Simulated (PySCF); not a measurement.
# C2H7GeNO: NMR shielding calculation

The run: NMR shielding calculation of C2H7GeNO, SMILES [CH3][GeH2][C](N)=O. Method and program: GIAO KT2/pcseg-1 NMR shielding, non-relativistic, gas phase (PySCF 2.14.0).

The geometry comes from this level: GFN2-xTB. It belongs to a series of runs on one base structure; here: KT2/pcseg-1; aux def2-universal-jkfit; conv 1e-08. Figures and captions count atoms from 1; the log counts them from 0 in places.

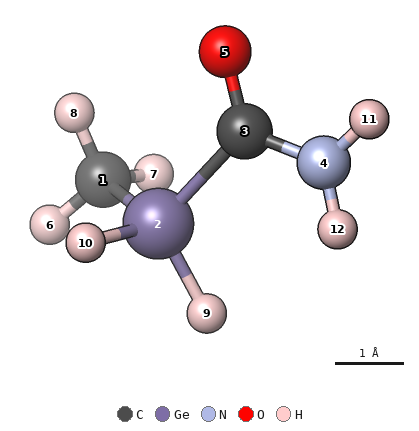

**Figure 1.** The structure (ball-and-stick view, seen at a tilt; atoms are numbered from 1 in the order of the input). Sticks mark near contacts. Bond lengths as drawn: C–Ge 1.96 to 2.01 Å, C–H 1.09 Å, C–N 1.35 Å, C–O 1.21 Å, Ge–H 1.51 to 1.52 Å and H–N 1.01 Å.

Input file
```
{"job": {"kind": "nmr", "xc": "KT2", "basis": "pcseg-1", "pop": false, "scf": {"aux": "def2-universal-jkfit", "conv": 1e-08}}, "charge": 0, "multiplicity": 1}
C     -1.967463     0.230230     0.561661
Ge    -0.487061    -0.234814    -0.642327
C      1.239859    -0.325414     0.373538
N      2.318615     0.221631    -0.216704
O      1.286042    -0.849085     1.463999
H     -2.927917     0.155402     0.058435
H     -1.851868     1.243705     0.937934
H     -1.964682    -0.448654     1.410913
H     -0.359266     0.748485    -1.793946
H     -0.753814    -1.567574    -1.292654
H      3.217134     0.189431     0.243197
H      2.251619     0.635971    -1.130073
```

The first line tells a small driver script what to run in PySCF; the rest is the geometry in Å.

Machine: 1 CPU thread, shared host.

Launched with:
```bash
OMP_NUM_THREADS=1 python <driver script> task.json out
```

The program's output
```
final grid: 95264 points
cycle   1  E = -2298.8187425008  dE = -5.443e-02  |g| = 9.328e-01  |ddm| = 3.419e+00
cycle   2  E = -2296.7181171906  dE =  2.101e+00  |g| = 2.888e+00  |ddm| = 4.753e+00
cycle   3  E = -2298.9625702895  dE = -2.244e+00  |g| = 4.332e-01  |ddm| = 4.418e+00
cycle   4  E = -2298.9964014854  dE = -3.383e-02  |g| = 2.570e-01  |ddm| = 6.159e-01
cycle   5  E = -2299.0110830579  dE = -1.468e-02  |g| = 4.732e-02  |ddm| = 2.305e-01
cycle   6  E = -2299.0116397955  dE = -5.567e-04  |g| = 1.844e-02  |ddm| = 6.121e-02
cycle   7  E = -2299.0117259359  dE = -8.614e-05  |g| = 4.956e-03  |ddm| = 2.010e-02
cycle   8  E = -2299.0117325040  dE = -6.568e-06  |g| = 7.423e-04  |ddm| = 5.875e-03
cycle   9  E = -2299.0117326265  dE = -1.226e-07  |g| = 2.594e-04  |ddm| = 1.116e-03
cycle  10  E = -2299.0117326425  dE = -1.593e-08  |g| = 1.207e-04  |ddm| = 5.070e-04
cycle  11  E = -2299.0117326465  dE = -4.035e-09  |g| = 2.695e-05  |ddm| = 1.859e-04
converged SCF energy = -2299.0117326465

GIAO shielding tensors (ppm)
atom      isotropic    diamagn.    paramagn.     s11        s22        s33       span
  0 C      200.438     248.516     -48.078    193.679    203.470    204.166     10.487
  1 Ge    1609.000    2758.025   -1149.024   1502.986   1613.884   1710.132    207.146
  2 C       31.111     250.003    -218.892    -42.399     38.487     97.246    139.645
  3 N      147.532     322.530    -174.998     48.840    154.252    239.504    190.664
  4 O      -81.975     403.007    -484.982   -388.024   -140.803    282.901    670.925
  5 H       31.414      28.336       3.078     26.278     28.086     39.877     13.599
  6 H       31.242      29.945       1.296     26.194     28.422     39.110     12.915
  7 H       30.875      29.683       1.192     25.551     28.419     38.654     13.102
  8 H       27.424      30.669      -3.245     20.441     23.334     38.499     18.058
  9 H       27.596      29.922      -2.325     21.294     22.767     38.728     17.434
 10 H       26.855      29.825      -2.970     20.667     24.468     35.430     14.763
 11 H       26.914      32.877      -5.963     21.670     26.152     32.921     11.251
```

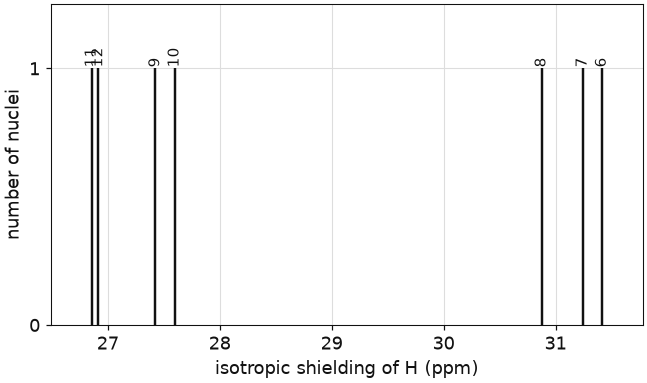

**Figure 2.** Isotropic shieldings of the hydrogen nuclei in this fixed geometry, labelled by atom number; shielding grows to the right, so chemical shift grows to the left. The least shielded is H11 (26.9 ppm), the most shielded H6 (31.4 ppm).

Key numbers

- outcome: converged
- total energy: −2299.011733 hartree
- HOMO: −5.64 eV
- LUMO: −0.86 eV
- dipole moment: 2.88 D
- isotropic shielding, C: 31.1 to 200.4 ppm
- isotropic shielding, Ge: 1609.0 ppm
- isotropic shielding, N: 147.5 ppm
- isotropic shielding, O: −82.0 ppm
- isotropic shielding, H: 26.9 to 31.4 ppm
- wall time: 19 s
- peak memory: 0.57 GiB

Settings chosen away from the usual ones: KT2/pcseg-1; aux def2-universal-jkfit; conv 1e-08. Spin–orbit coupling is left out, which matters for the heavy atoms.

Hardware used: one thread of Intel Xeon Platinum 8259CL. The machine was shared with other jobs.
